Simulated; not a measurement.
# interstitial Ti in Si: molecular dynamics, part 2 of 3

Purpose: to see whether the interstitial stays in its void or moves on. The start is relaxed first. Runs: 140 steps of 2 fs under a Langevin thermostat at 1500 K; 220 steps of 2 fs at constant energy, with velocities drawn for 2100 K. The host cell (diamond) has 16 atoms; the extra atom is the last.

DFT PBE, plane waves, PAW, scalar-relativistic, no spin polarisation. Earlier steps stand in the parts before.

**6. What the atoms did**

One step in 11; energies are changes from step 0; msd is the mean square displacement from the start, the centre of mass held:

| time (fs) | T (K) | potential energy change (meV/atom) | msd Si (Å²) | msd Ti (Å²) |
| --- | --- | --- | --- | --- |
| 0.0 | 1412 | 0.0 | 0.000 | 0.000 |
| 22.0 | 1003 | 126.8 | 0.026 | 0.046 |
| 44.0 | 1341 | 150.3 | 0.054 | 0.064 |
| 66.0 | 1185 | 173.7 | 0.090 | 0.043 |
| 88.0 | 1663 | 166.7 | 0.105 | 0.049 |
| 110.0 | 1472 | 200.4 | 0.136 | 0.025 |
| 132.0 | 1522 | 151.8 | 0.159 | 0.012 |
| 154.0 | 1279 | 181.0 | 0.165 | 0.032 |
| 176.0 | 816 | 185.2 | 0.174 | 0.017 |
| 198.0 | 1095 | 158.6 | 0.188 | 0.029 |
| 220.0 | 888 | 212.9 | 0.220 | 0.031 |
| 242.0 | 1667 | 144.1 | 0.199 | 0.027 |
| 264.0 | 1347 | 193.5 | 0.200 | 0.047 |
| 280.0 | 1386 | 191.2 | 0.201 | 0.068 |

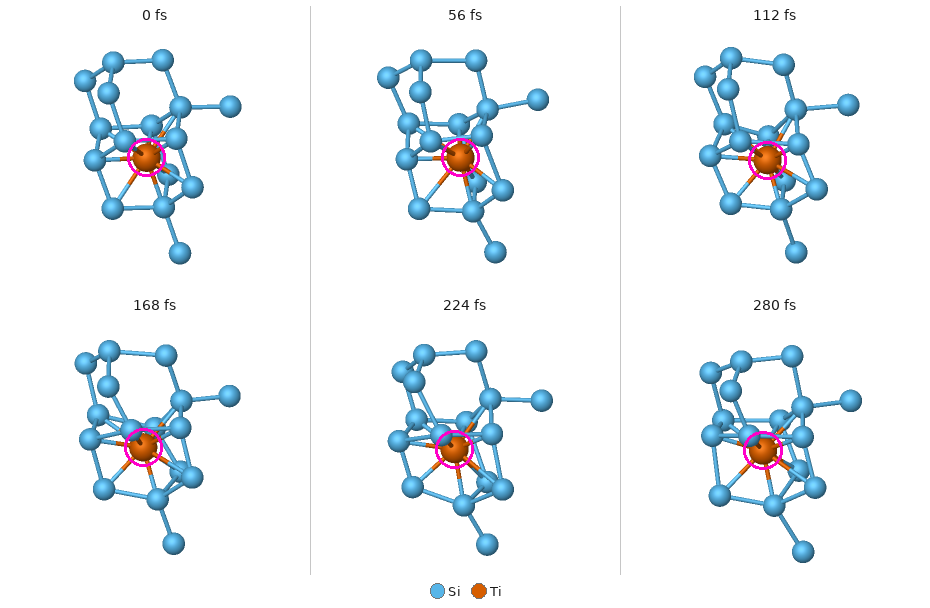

The system at six times, viewed slightly off an axis. Each atom of the cell is drawn once, at one copy chosen for all pictures, so bonds across the cell's faces may be missing. Atoms are followed across the cell's faces. Sticks are the contacts of the first frame, kept unless stretched by 40 %.

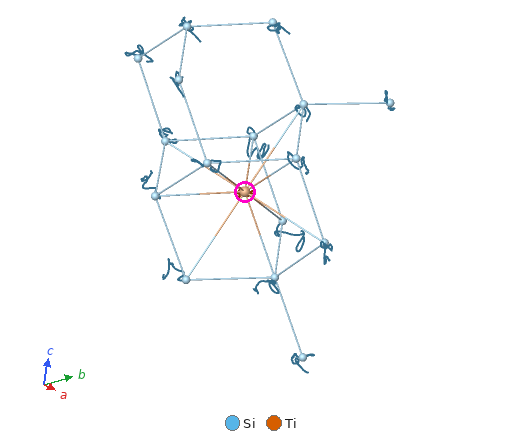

The track of every atom over the whole run, drawn from its starting place (pale balls).

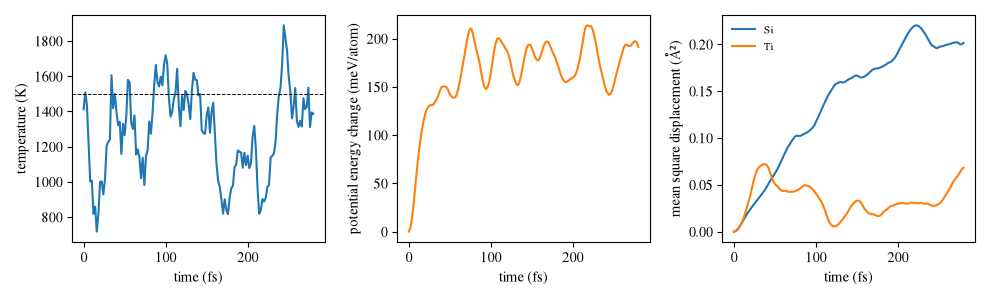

Traces against time; each panel has its own scale. The dashed line is the set temperature.

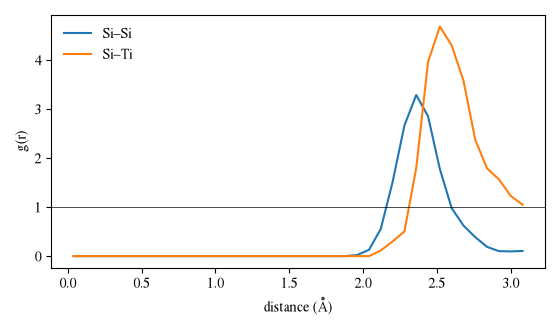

Pair distribution functions over the second half of the run, in bins of 0.08 Å, lightly smoothed, out to 3.1 Å.

First peaks of g(r) (not always the tallest), and, where a minimum follows, the mean number of second-named atoms round a first-named one up to the next minimum:

| pair | peak (Å) | height | minimum (Å) | neighbours |
| --- | --- | --- | --- | --- |
| Si–Si | 2.36 | 3.3 | - | - |
| Si–Ti | 2.52 | 4.7 | - | - |

**7. Snapshots as a file**

Positions (Å) and forces (eV/Å):

```xyz
17
Lattice="0.000 5.430 5.430 5.430 0.000 5.430 5.430 5.430 0.000" Properties=species:S:1:pos:R:3:forces:R:3 pbc="T T T" time_fs=46.0 T=1158 dE=2.5456
Si   -0.175    0.154    0.050   -1.057   -0.258    1.148
Si    1.274    1.366    1.364    2.232   -0.498   -0.523
Si    2.810    3.091   -0.150   -0.491   -1.893   -0.004
Si    4.264    3.911    1.318   -0.671    1.353    0.616
Si    2.786   -0.060    2.660   -0.547   -0.478   -1.133
Si    4.007    1.375    3.942   -0.284    0.382    0.580
Si    5.513    2.489    2.551   -0.065    0.045   -0.428
Si    6.702    3.998    3.880    0.416    1.218   -0.129
Si    0.101    2.605    2.751   -1.854    1.649   -0.090
Si    1.075    4.211    4.139    1.245   -0.773   -1.073
Si    2.815    5.568    2.474    1.025   -3.372   -0.963
Si    3.963    6.736    3.898    2.381    1.286    1.577
Si    2.731    2.957    5.168    0.236   -0.643    1.076
Si    4.186    4.043    6.689    0.658    0.523   -0.178
Si    5.606    5.576    5.193   -1.982   -1.606    0.387
Si    6.978    6.716    6.543    0.257    1.841   -0.842
Ti    6.958    6.684    9.565   -1.496    1.223   -0.020
17
Lattice="0.000 5.430 5.430 5.430 0.000 5.430 5.430 5.430 0.000" Properties=species:S:1:pos:R:3:forces:R:3 pbc="T T T" time_fs=94.0 T=1598 dE=2.5127
Si   -0.299    0.353    0.255    0.449   -0.739    0.529
Si    1.444    1.466    1.542   -0.801   -0.592    0.545
Si    2.589    2.718    0.082    0.816    0.867   -1.131
Si    4.134    3.878    1.175    0.991    0.289    0.040
Si    2.820   -0.224    2.506    0.889    0.979   -0.330
Si    4.145    1.340    3.857   -1.223   -0.296   -0.510
Si    5.616    2.514    2.369   -2.203   -0.517   -1.303
Si    6.667    3.963    3.531    1.335    1.244    2.675
Si   -0.182    2.866    2.698    1.019   -1.728    0.500
Si    0.996    4.183    4.148    1.265   -0.155    0.461
Si    2.541    4.910    2.401   -0.544    1.842    1.174
Si    4.051    6.655    3.844   -0.823   -0.492    0.350
Si    2.775    2.751    5.165   -0.530    0.220   -0.541
Si    4.265    3.936    6.467   -1.700    0.691    0.042
Si    5.502    5.244    5.135    1.058    1.857   -0.429
Si    7.057    6.745    6.538   -0.218   -2.082   -0.574
Ti    6.829    6.758    9.569    0.222   -1.386   -1.500
17
Lattice="0.000 5.430 5.430 5.430 0.000 5.430 5.430 5.430 0.000" Properties=species:S:1:pos:R:3:forces:R:3 pbc="T T T" time_fs=140.0 T=1491 dE=2.9860
Si   -0.141    0.428    0.334    0.279    0.682   -2.359
Si    1.335    1.458    1.665    0.935    0.781   -0.550
Si    2.824    2.538    0.050   -0.528    1.331    0.967
Si    4.021    4.339    1.184    0.734   -3.249   -1.000
Si    2.783   -0.135    2.474   -0.952   -0.402    0.814
Si    4.187    1.332    3.482    0.095    0.052    0.727
Si    5.556    2.634    2.078    0.305    0.720    0.049
Si    6.855    4.036    4.011    0.204   -0.960   -1.006
Si   -0.005    2.827    2.962   -1.545   -0.397   -0.447
Si    1.251    4.014    4.480    0.470    0.018   -0.057
Si    2.570    4.909    2.618   -1.923    1.565    2.024
Si    3.875    6.558    4.061    1.167    0.598   -1.532
Si    2.993    2.303    5.198    0.809    2.554   -0.509
Si    4.081    3.972    6.609    1.140   -1.281   -0.087
Si    5.421    5.358    5.224   -0.472   -0.778    0.363
Si    7.118    6.418    6.311   -1.457   -0.801    2.514
Ti    6.701    6.765    9.298    0.737   -0.434    0.090
17
Lattice="0.000 5.430 5.430 5.430 0.000 5.430 5.430 5.430 0.000" Properties=species:S:1:pos:R:3:forces:R:3 pbc="T T T" time_fs=186.0 T=1099 dE=2.7400
Si   -0.375    0.420   -0.089    0.542   -0.776    0.863
Si    1.280    1.456    1.473   -0.400   -0.198   -0.045
Si    2.884    2.540    0.059   -0.320   -1.080    0.247
Si    3.888    4.150    1.145    1.022    1.309    0.954
Si    2.659   -0.074    2.627   -0.550   -2.067   -1.564
Si    4.201    1.303    3.337    1.431    1.555    0.073
Si    5.708    3.067    2.213    0.462   -0.606    0.429
Si    7.037    4.003    4.273   -1.052    0.776   -1.498
Si   -0.141    2.805    2.971    1.540    0.407   -1.391
Si    1.278    3.761    4.620   -1.020    1.491   -0.365
Si    2.590    5.010    2.932    0.587   -0.470   -1.296
Si    4.095    6.656    3.942   -0.454   -1.647    0.696
Si    3.026    2.344    5.018    0.013   -0.208    1.569
Si    4.178    3.762    6.575   -1.877    0.008    1.307
Si    5.338    5.222    5.392    1.426    1.333   -0.524
Si    6.894    6.618    6.581    0.025   -0.042   -0.044
Ti    6.856    6.803    9.284   -1.374    0.214    0.588
17
Lattice="0.000 5.430 5.430 5.430 0.000 5.430 5.430 5.430 0.000" Properties=species:S:1:pos:R:3:forces:R:3 pbc="T T T" time_fs=234.0 T=1225 dE=2.8704
Si   -0.595    0.278   -0.005    0.772    2.580   -0.775
Si    1.016    1.240    1.608    0.484   -0.246   -1.424
Si    2.726    2.397    0.258    0.241   -0.069   -0.440
Si    4.011    4.087    1.147   -0.961   -1.720    1.846
Si    2.669   -0.186    2.469   -0.420   -0.160    1.466
Si    4.167    1.490    3.407   -1.434   -0.346    0.937
Si    5.717    2.744    2.143   -0.031    0.895    0.346
Si    6.770    3.897    4.286    0.725    0.719   -1.391
Si    0.033    2.860    2.893   -0.122    0.081    1.393
Si    1.058    4.080    4.921    1.040   -1.220   -1.482
Si    2.551    5.005    2.820    1.027   -0.651    1.321
Si    4.143    6.553    3.955   -0.689    0.509    0.328
Si    2.937    2.170    5.508    0.559    0.619   -1.587
Si    4.061    3.805    6.716   -0.116    0.109    0.286
Si    5.381    5.295    5.532   -0.518   -0.405   -1.016
Si    6.967    6.342    6.757   -0.558    0.636   -0.198
Ti    6.704    6.822    9.431    0.002   -1.331    0.390
17
Lattice="0.000 5.430 5.430 5.430 0.000 5.430 5.430 5.430 0.000" Properties=species:S:1:pos:R:3:forces:R:3 pbc="T T T" time_fs=280.0 T=1386 dE=3.2509
Si   -0.564    0.281   -0.025    0.385   -0.955    0.642
Si    1.082    1.150    1.627   -0.544    0.092   -0.595
Si    2.655    2.308    0.267   -1.300    1.334    1.967
Si    3.886    3.802    1.525    2.653   -1.469   -3.545
Si    2.535   -0.204    2.855    0.088   -0.416   -0.499
Si    3.871    1.569    3.486    0.881    0.688    0.971
Si    5.915    2.793    2.112   -0.416   -0.332   -0.511
Si    6.776    3.678    4.112   -0.190    1.670    0.529
Si    0.024    2.659    3.168   -0.408   -0.690   -0.074
Si    1.433    3.953    4.567   -1.274    1.025   -0.596
Si    2.845    4.927    2.875   -3.277    3.016    2.731
Si    3.825    6.627    4.297    2.948   -1.340   -1.922
Si    2.841    2.487    5.557    0.273   -1.374    0.080
Si    3.971    3.758    7.167    0.797    0.689   -1.197
Si    5.308    5.021    5.340   -1.448   -0.398    0.909
Si    6.841    6.201    6.551    1.062    0.859    0.742
Ti    6.642    6.728    9.335   -0.229   -2.398    0.368
```

On run 1: Against a set 1500 K the second half averages 1233 K with a spread of 252 K (in equilibrium 17 atoms would scatter by about 297 K, over a far longer run). The farthest move is 0.92 Å against a mean nearest distance of 2.3 Å: a large displacement, and the run is too short to tell whether atoms leave their places. The interstitial Ti17 strays up to 0.30 Å from where this run began and ends 0.29 Å from it (the host's drift taken out), so it has kept its site.

**8. Run 2**

220 steps of 2 fs at constant energy, with velocities drawn for 2100 K, starting from the last frame of an earlier run, with new velocities.

input.yaml reads:

```yaml
accuracy: low
crystal:
  lattice:
    - [0.0, 5.43, 5.43]
    - [5.43, 0.0, 5.43]
    - [5.43, 5.43, 0.0]
  atoms:
    - { symbol: Si, position: [0.07556299, -0.0801891, -0.02373159] }
    - { symbol: Si, position: [0.15602237, 0.14353089, 0.05568533] }
    - { symbol: Si, position: [-0.00733908, 0.0564781, 0.43242266] }
    - { symbol: Si, position: [0.13267049, 0.14810814, 0.56759006] }
    - { symbol: Si, position: [0.01068998, 0.51509013, -0.04823135] }
    - { symbol: Si, position: [0.10909561, 0.53294376, 0.17987043] }
    - { symbol: Si, position: [-0.09301255, 0.48193373, 0.60742676] }
    - { symbol: Si, position: [0.09341746, 0.66395419, 0.58398285] }
    - { symbol: Si, position: [0.53439022, 0.04903788, -0.04470213] }
    - { symbol: Si, position: [0.6525044, 0.18852768, 0.07544584] }
    - { symbol: Si, position: [0.45642417, 0.07297052, 0.45089454] }
    - { symbol: Si, position: [0.65367652, 0.13770828, 0.56677918] }
    - { symbol: Si, position: [0.47914094, 0.54432777, -0.02105174] }
    - { symbol: Si, position: [0.64032944, 0.67963725, 0.05167335] }
    - { symbol: Si, position: [0.46526509, 0.51807449, 0.45938152] }
    - { symbol: Si, position: [0.54431896, 0.6621789, 0.59759903] }
    - { symbol: Ti, position: [0.86751452, 0.85160736, 0.37156868] }
basis:
  ecutwfc: 420.0
kpoints:
  mp_grid: { grid: [2, 2, 2] }
hamiltonian:
  xc: pbe
  pseudopotentials: { kind: paw, paw: { folder: soft_1 } }
scf:
  occupations: { method: fermi_dirac, width: 0.02 }
  lower_state_search: "off"
md:
  timestep: 2
  n_steps: 220
  ensemble: nve
  temperature: 2100.0
  initial_velocities: maxwell_boltzmann
  seed: 45864
```

Command:

```bash
$ dft run input.yaml --threads 1 --pin off --max-ram 3072MiB --backend cpu --events-out ev --progress --plain --runs-dir out
```

The log of the run, cut to the lines that bear on the results:

```text
Warning: md: disabling space-group detection — thermal motion breaks the input geometry's symmetry, so no spatial operation reduces the k-mesh or symmetrises the density; time reversal is kept, so that k and −k are solved as one point where they differ and the mesh holds both, and exact [...]
Warning: RAYON_NUM_THREADS=1 ignored (pool sized by the plan → 1); use --threads N
[...]
Pseudopotentials: kind: paw
Pseudopotential: Si, paw, valence charge 4, recommended cutoff 420 eV (normal), <dir>
Pseudopotential: Ti, paw, valence charge 12, recommended cutoff 420 eV (normal), <dir>
Functional definition: PBE
[...]
md step    18: t =    36.00 fs  T =  1603.1 K  F+E_penalty+E_count = -12665.94298899 eV  E_kin = 3.315486 eV  conserved = -12662.62750325 eV  (4 SCF iters)
[...]
md step    27: t =    54.00 fs  T =  1720.7 K  F+E_penalty+E_count = -12666.19065393 eV  E_kin = 3.558604 eV  conserved = -12662.63205018 eV  (6 SCF iters)
[...]
md step    34: t =    68.00 fs  T =  1134.1 K  F+E_penalty+E_count = -12664.96840578 eV  E_kin = 2.345430 eV  conserved = -12662.62297591 eV  (5 SCF iters)
md step    35: t =    70.00 fs  T =  1200.5 K  F+E_penalty+E_count = -12665.10821295 eV  E_kin = 2.482818 eV  conserved = -12662.62539501 eV  (4 SCF iters)
```

**9. More of the same log: dynamics from the last frame of the run before**

Output, continued, cut to the lines that bear on the results:

```text
md step    36: t =    72.00 fs  T =  1287.9 K  F+E_penalty+E_count = -12665.29146931 eV  E_kin = 2.663597 eV  conserved = -12662.62787224 eV  (5 SCF iters)
[...]
md step    55: t =   110.00 fs  T =  1707.3 K  F+E_penalty+E_count = -12666.16422958 eV  E_kin = 3.530882 eV  conserved = -12662.63334769 eV  (5 SCF iters)
[...]
  atom   4  Si     0.42703424    -0.13906287    -0.64360963
  atom   5  Si    -0.03996418     0.03807117    -0.09361392
  atom   6  Si     1.54184556     0.75225717     0.02873051
  atom   7  Si    -2.21632149     0.25249987     0.23966684
  atom   8  Si    -0.05542769     2.16230669     0.63185819
[...]
--- MD trajectory: 220 steps, t = 0.0 → 440.0 fs ---
  final state: T = 1022.2 K   F+E_penalty+E_count = -12664.73986563 eV   E_kin = 2.114009 eV
  conserved energy: peak-to-peak 1.398e-2 eV (8.222e-4 eV/atom) over 440.0 fs
```

It took 35 min on 1 thread of Arm Neoverse N1, shared host; peak memory 0.62 GiB.

**10. What the atoms did**

One step in 12; energies are changes from step 0; msd is the mean square displacement from the start, the centre of mass held:

| time (fs) | T (K) | potential energy change (meV/atom) | total energy change (meV/atom) | msd Si (Å²) | msd Ti (Å²) |
| --- | --- | --- | --- | --- | --- |
| 0.0 | 2100 | 0.0 | 0.00 | 0.000 | 0.000 |
| 24.0 | 1449 | 79.6 | 0.40 | 0.080 | 0.061 |
| 48.0 | 1891 | 25.4 | -0.09 | 0.162 | 0.259 |
| 72.0 | 1288 | 99.0 | 0.21 | 0.225 | 0.303 |
| 96.0 | 1380 | 88.0 | 0.45 | 0.264 | 0.181 |
| 120.0 | 1204 | 109.4 | 0.37 | 0.306 | 0.097 |
| 144.0 | 1587 | 62.6 | 0.17 | 0.280 | 0.158 |
| 168.0 | 1732 | 44.9 | 0.07 | 0.277 | 0.152 |
| 192.0 | 1341 | 92.6 | 0.27 | 0.326 | 0.147 |
| 216.0 | 1264 | 102.0 | 0.22 | 0.361 | 0.205 |
| 240.0 | 1366 | 89.5 | 0.13 | 0.359 | 0.323 |
| 264.0 | 960 | 139.0 | 0.36 | 0.361 | 0.289 |
| 288.0 | 1396 | 85.8 | 0.16 | 0.373 | 0.173 |
| 312.0 | 1684 | 50.8 | 0.23 | 0.383 | 0.115 |
| 336.0 | 1487 | 74.8 | 0.19 | 0.401 | 0.089 |
| 360.0 | 1444 | 79.9 | 0.11 | 0.396 | 0.083 |
| 384.0 | 1425 | 82.3 | 0.28 | 0.445 | 0.101 |
| 408.0 | 1054 | 127.7 | 0.49 | 0.556 | 0.078 |
| 432.0 | 1251 | 103.5 | 0.20 | 0.600 | 0.055 |
| 440.0 | 1022 | 131.4 | 0.32 | 0.612 | 0.051 |

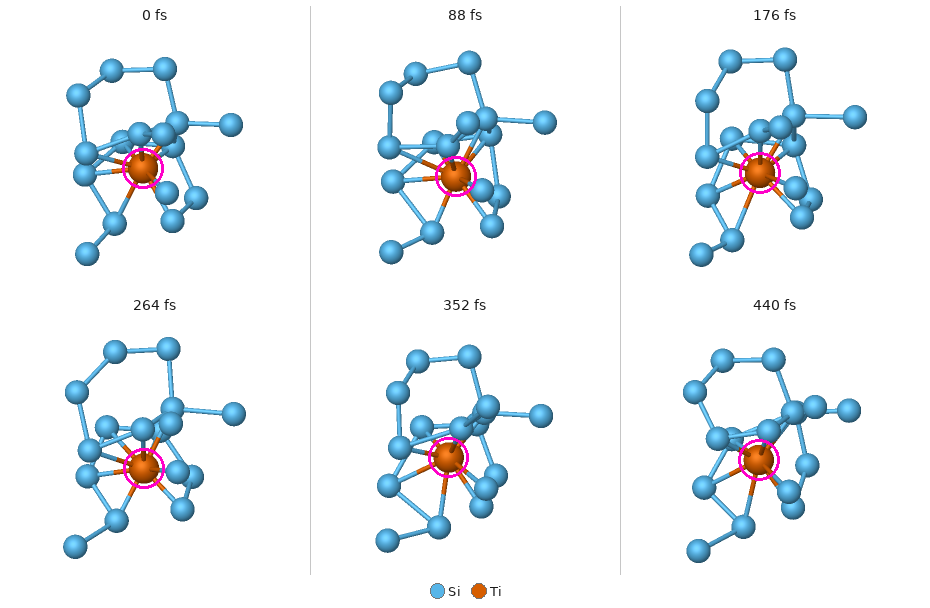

The system at six times, viewed slightly off an axis. Each atom of the cell is drawn once, at one copy chosen for all pictures, so bonds across the cell's faces may be missing. Atoms are followed across the cell's faces. Sticks are the contacts of the first frame, kept unless stretched by 40 %.

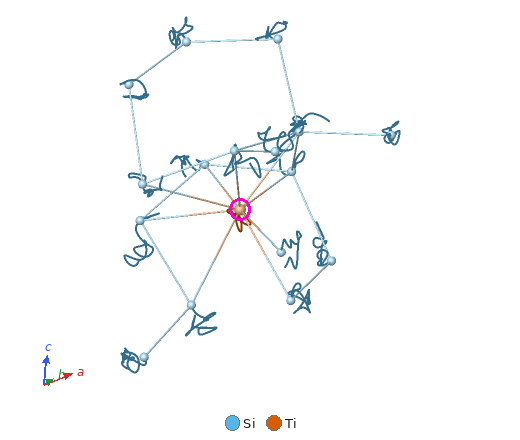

The track of every atom over the whole run, drawn from its starting place (pale balls).

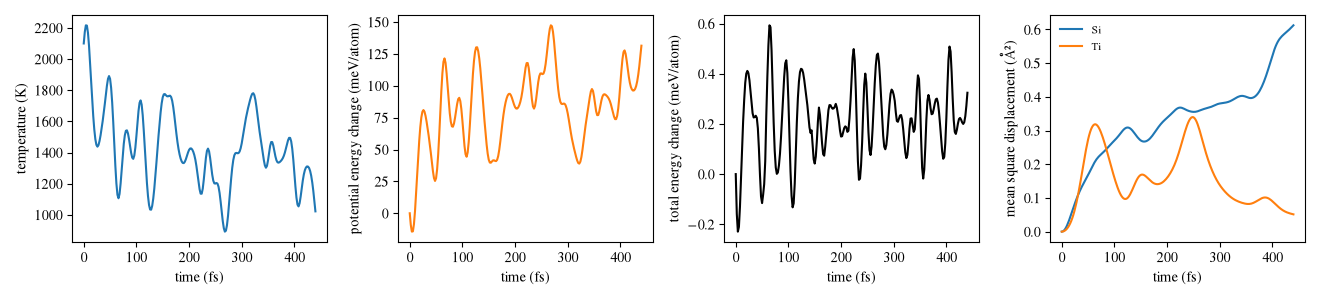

Time series of the run, each on its own scale.

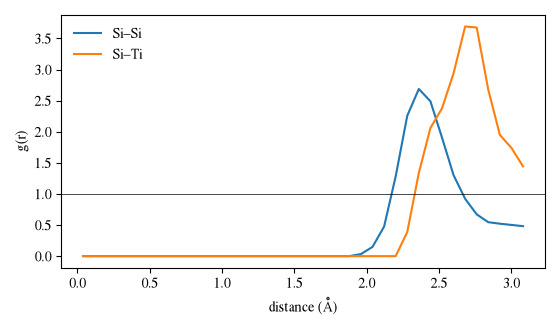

Pair distribution functions over the second half of the run, in bins of 0.08 Å, lightly smoothed, out to 3.1 Å.

First peaks of g(r) (not always the tallest), and, where a minimum follows, the mean number of second-named atoms round a first-named one up to the next minimum:

```
 pair  peak (Å)  height  minimum (Å)  neighbours
Si–Si      2.36     2.7            -           -
Si–Ti      2.68     3.7            -           -
```

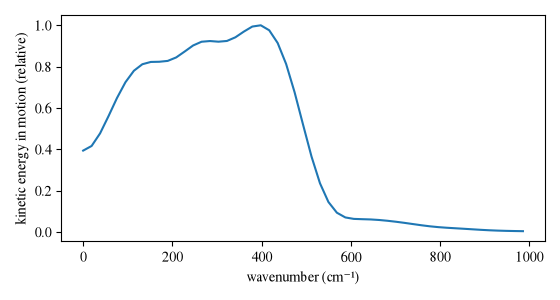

Power spectrum of the mass-weighted velocities; a run of 440 fs resolves no finer than about 150 cm⁻¹.

Maxima of the velocity power spectrum (cm⁻¹, relative height; resolution about 150 cm⁻¹): 280 (92), 400 (100).

(Part 2 of 3 ends here.)
